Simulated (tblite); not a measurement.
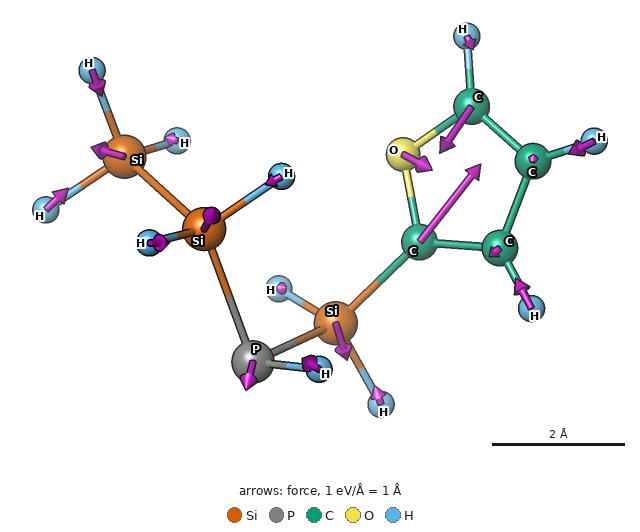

Starting geometry of C4H11OPSi3 with the computed forces as purple arrows. A ball-and-stick model, seen face on.

These are results of GFN2-xTB geometry optimisation, gas phase (tblite 0.8.0), not measurements. 

Q: What follows when this structure is relaxed?

A: It isn't relaxed: the largest force vector, on a C atom, is 1.53 eV/Å. The final displacements have little in common with the starting forces (cosine between the two patterns 0.09). The energy falls by 0.188 eV in 146 geometry steps. The atom that moves furthest after the best rigid fit is an H atom (0.79 Å). Largest moves by element: H 0.79 Å, C 0.52 Å, O 0.51 Å, Si 0.48 Å, P 0.30 Å. Among the contacts that change: Si–Si 2.284 → 2.317 Å, H–Si 1.500 → 1.472 Å, H–P 1.403 → 1.378 Å, P–Si 2.223 → 2.248 Å. Bond angles that change, for instance: Si–Si–P 116.1° → 111.1°, Si–P–Si 98.2° → 102.8°, C–Si–H 112.6° → 108.6°. Among other motions, torsion angles change about C–Si by about 30°, P–Si by about 25°.

Run time: the GFN2-xTB geometry optimisation behind this (20 atoms in its input) needed 3.3 s (wall time) on one thread of Arm Neoverse N1, with a peak memory of 0.18 GiB. The host was shared with other jobs.
